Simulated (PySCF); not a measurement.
# Run report: AlClO, geometry relaxation

- system: AlClO
- method: RKS PBE0-D4/def2-TZVP, density fitting (PySCF 2.14.0)

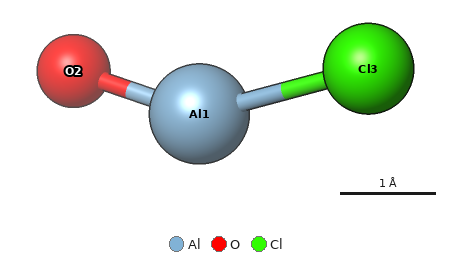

**Figure 1.** The starting structure (ball-and-stick view, seen at a tilt; atoms are numbered from 1 in the order of the input). Sticks mark near contacts. Bond lengths as drawn: Al–Cl 2.10 Å and Al–O 1.60 Å.

**The input**
```python
import json, numpy as np
from pyscf import gto, scf, dft, mp, cc
EV, BOHR = 27.211386245988, 0.529177210903
mol = gto.M(atom="""
Al -0.970093 0.522302 0.333516
O -2.092157 0.309787 -0.793305
Cl -0.368657 1.287109 2.198440
""", basis="def2-tzvp", charge=0, spin=0, max_memory=7225, verbose=0)
def mean_field(mol, dm=None):
    mf = dft.RKS(mol, xc="pbe0").density_fit()
    mf.conv_tol = 1e-9; mf.grids.level = 4
    mf.kernel(dm0=dm)
    if not mf.converged: mf = mf.newton().run(mf.mo_coeff, mf.mo_occ)
    assert mf.converged
    return mf
def d4(mol):
    from pyscf.dispersion.dftd4 import DFTD4Dispersion
    real = gto.M(atom=[(mol.atom_pure_symbol(i), mol.atom_coord(i)) for i in range(3)], unit='B', charge=mol.charge, spin=None, basis='def2-svp', verbose=0)
    r = DFTD4Dispersion(real, xc="pbe0", atm=True).get_dispersion(grad=True); return r["energy"], r["gradient"]
def energy_and_gradient(mol, dm=None):
    mf = mean_field(mol, dm); e, g = d4(mol)
    return mf, (mf.e_tot + e) * EV, (mf.nuc_grad_method().kernel()[:3] + g) * EV / BOHR
out = {}
# rational-function steps on a BFGS-updated Hessian; the first Hessian (eV/A^2) comes from GFN2-xTB
H = np.load("h0.npy"); x = mol.atom_coords(unit="A").ravel(); dm = old = None; trust = 0.2; steps = []
for it in range(90):
    mol.set_geom_(x.reshape(-1, 3), unit="A"); mf, e, g = energy_and_gradient(mol, dm); g = g.ravel(); dm = mf.make_rdm1()
    print(f"relax step {it + 1}: E = {e:.6f} eV, largest force component {abs(g).max():.4f} eV/A", flush=True); steps.append([e, x.reshape(-1, 3).tolist(), (-g).reshape(-1, 3).tolist()])
    if abs(g).max() < 0.008: out['converged'] = True; break
    if old is not None:
        s, z = x - old[0], g - old[1]
        if s @ z > 1e-8: H = H + np.outer(z, z) / (s @ z) - np.outer(H @ s, H @ s) / (s @ H @ s)
        trust = max(0.03, trust / 2) if e > old[2] + 1e-4 else min(0.35, trust * 1.3)
    w, V = np.linalg.eigh(H); w = np.maximum(abs(w), 0.08); f = V.T @ g; M = np.diag(np.append(w, 0.0)); M[-1, :-1] = M[:-1, -1] = f
    dx = V @ (-f / (w - np.linalg.eigvalsh(M)[0])); big = np.linalg.norm(dx.reshape(-1, 3), axis=1).max(); dx *= min(1, trust / big)
    old = (x, g, e); x = x + dx
out.update(energy=e, forces=steps[-1][2], positions=steps[-1][1], steps=steps)
out['s2'] = mf.spin_square()[0]; out['nelec'] = mol.nelec
print(f"Total energy {out['energy']:.6f} eV, <S^2> {out['s2']:.4f}")
json.dump(out, open("out.json", "w"), default=float)
```

Run on 4 threads of INTEL XEON PLATINUM @ 2.10GHz, 23 GiB of memory available, shared host.

Launched with:
```bash
OMP_NUM_THREADS=4 python run.py
```

**Log**
```
relax step 1: E = -21159.687254 eV, largest force component 0.7531 eV/A
relax step 2: E = -21159.850072 eV, largest force component 0.7633 eV/A
relax step 3: E = -21159.867045 eV, largest force component 1.2812 eV/A
relax step 4: E = -21159.762198 eV, largest force component 2.3011 eV/A
relax step 5: E = -21159.856267 eV, largest force component 2.0032 eV/A
relax step 6: E = -21159.857321 eV, largest force component 1.1979 eV/A
relax step 7: E = -21159.894844 eV, largest force component 0.6744 eV/A
relax step 8: E = -21159.904677 eV, largest force component 0.2030 eV/A
relax step 9: E = -21159.905581 eV, largest force component 0.3537 eV/A
relax step 10: E = -21159.908325 eV, largest force component 0.0465 eV/A
relax step 11: E = -21159.908558 eV, largest force component 0.0106 eV/A
relax step 12: E = -21159.908560 eV, largest force component 0.0012 eV/A
```

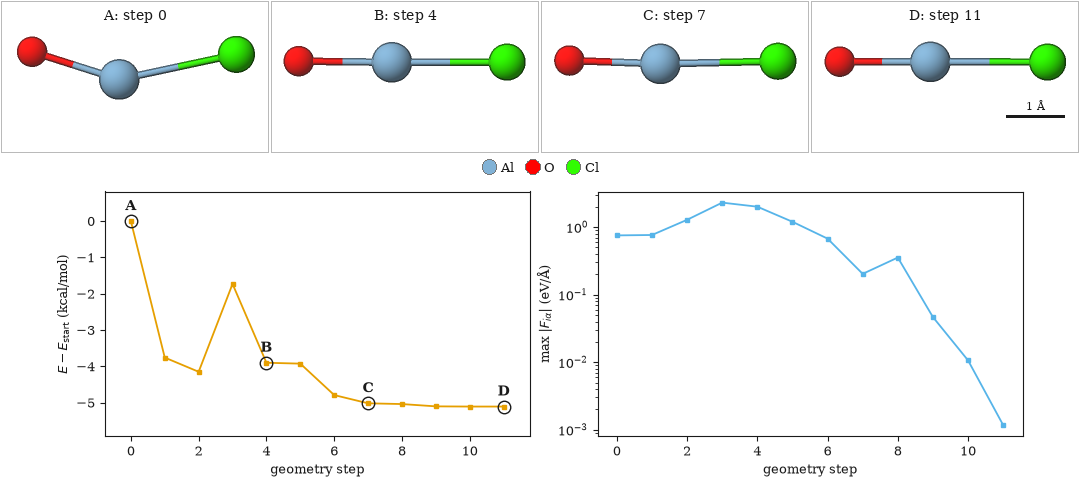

**Figure 2.** Frames of the relaxation (ball-and-stick view, seen at a tilt) above the curves, on which the letters mark them (the first geometry is step 0 here and step 1 in the log).

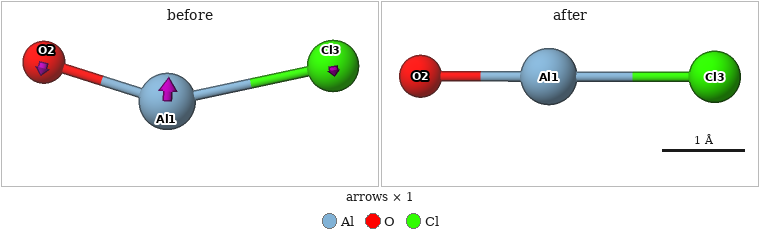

**Figure 3.** Before (left) and after (right) the relaxation, at one scale (ball-and-stick view, seen at a tilt). The pink arrows give the displacements, at true length. Al1 moves most after the best rigid fit: 0.31 Å. Largest moves by element: Al 0.31 Å, O 0.18 Å, Cl 0.14 Å. Among the contacts that change: Al1–Cl3 2.103 → 2.058 Å, Al1–O2 1.604 → 1.592 Å. Among the angles that change: O2–Al1–Cl3 150.6° → 180.0°. The energy falls by 5.10 kcal/mol in 11 geometry steps. Largest force component: 0.75 eV/Å at the start, 0.0012 eV/Å at the end. (Atoms are counted from 1 in the order of the input.)

```
Total energy -21159.908560 eV, <S^2> 0.0000
```

**Trajectory as extended XYZ (Å, eV, eV/Å), 12 frames, from step=1 to step=12**
```
3
Properties=species:S:1:pos:R:3:forces:R:3 step=1 energy=-21159.68725
Al   -0.9701    0.5223    0.3335   -0.7531   0.5819   0.6473
O    -2.0922    0.3098   -0.7933    0.6049  -0.1923   0.0090
Cl   -0.3687    1.2871    2.1984    0.1484  -0.3873  -0.6557
3
Properties=species:S:1:pos:R:3:forces:R:3 step=2 energy=-21159.85007
Al   -1.0835    0.5965    0.4049   -0.7633   0.0258  -0.4539
O    -2.0365    0.2712   -0.8450    0.4991  -0.0175   0.2929
Cl   -0.3104    1.2589    2.1805    0.2655  -0.0063   0.1625
3
Properties=species:S:1:pos:R:3:forces:R:3 step=3 energy=-21159.86704
Al   -1.1878    0.6651    0.4022    0.6674   0.3474   1.2812
O    -2.1592    0.3174   -0.7953   -0.2349  -0.1225  -0.4585
Cl   -0.0782    1.1495    2.1391   -0.4317  -0.2234  -0.8230
3
Properties=species:S:1:pos:R:3:forces:R:3 step=4 energy=-21159.76220
Al   -1.2748    0.5493    0.5473   -0.5551   0.0305  -2.0653
O    -1.9294    0.2399   -0.9454    0.8557   0.2758   2.3011
Cl   -0.2116    1.3524    2.1504   -0.2995  -0.3053  -0.2347
3
Properties=species:S:1:pos:R:3:forces:R:3 step=5 energy=-21159.85627
Al   -1.1950    0.6788    0.4737   -1.1376  -0.8216  -2.0032
O    -1.9532    0.1362   -0.8709    0.8096   0.5875   1.4224
Cl   -0.2669    1.3279    2.1496    0.3271   0.2349   0.5794
3
Properties=species:S:1:pos:R:3:forces:R:3 step=6 energy=-21159.85732
Al   -1.1626    0.5858    0.4448    0.4897   0.4028   0.8630
O    -2.0872    0.2829   -0.7772   -0.7847  -0.4376  -1.1979
Cl   -0.1666    1.2742    2.0835    0.2959   0.0361   0.3369
3
Properties=species:S:1:pos:R:3:forces:R:3 step=7 energy=-21159.89484
Al   -1.2061    0.6467    0.4415    0.3808   0.2913   0.6744
O    -2.1433    0.2632   -0.7800   -0.1020  -0.0976  -0.2084
Cl   -0.0655    1.2383    2.0924   -0.2798  -0.1923  -0.4670
3
Properties=species:S:1:pos:R:3:forces:R:3 step=8 energy=-21159.90468
Al   -1.1966    0.7036    0.4334   -0.1702  -0.0816  -0.0839
O    -2.0610    0.3605   -0.8671    0.1948   0.0851   0.2030
Cl   -0.1664    1.0966    2.1790   -0.0255  -0.0036  -0.1196
3
Properties=species:S:1:pos:R:3:forces:R:3 step=9 energy=-21159.90558
Al   -1.2208    0.6705    0.4631   -0.2362  -0.0800  -0.3537
O    -2.0740    0.2713   -0.8241    0.0691   0.0110   0.1008
Cl   -0.1361    1.2218    2.1034    0.1676   0.0688   0.2515
3
Properties=species:S:1:pos:R:3:forces:R:3 step=10 energy=-21159.90833
Al   -1.2312    0.6720    0.4566    0.0408   0.0376   0.0343
O    -2.0964    0.2625   -0.8139   -0.0407  -0.0298  -0.0465
Cl   -0.1016    1.2285    2.0846   -0.0004  -0.0080   0.0105
3
Properties=species:S:1:pos:R:3:forces:R:3 step=11 energy=-21159.90856
Al   -1.2298    0.6793    0.4456   -0.0032  -0.0017  -0.0106
O    -2.0928    0.2699   -0.8286    0.0038   0.0016   0.0076
Cl   -0.1113    1.2097    2.0902   -0.0006  -0.0002   0.0014
3
Properties=species:S:1:pos:R:3:forces:R:3 step=12 energy=-21159.90856
Al   -1.2289    0.6791    0.4374   -0.0012  -0.0012  -0.0007
O    -2.0922    0.2716   -0.8369    0.0010   0.0006  -0.0005
Cl   -0.1132    1.2049    2.0854    0.0002   0.0004  -0.0005
```

**Results in brief**

| quantity | value |
| --- | --- |
| outcome | converged |
| total energy | −21159.9086 eV |
| largest force (length of the vector) at the end | 0.002 eV/Å |
| wall time | 31 s (CPU time 99 s) |
| peak memory | 1 GiB |

Hardware: 4 threads of Intel Xeon Platinum 8581C. The machine was shared with other jobs.
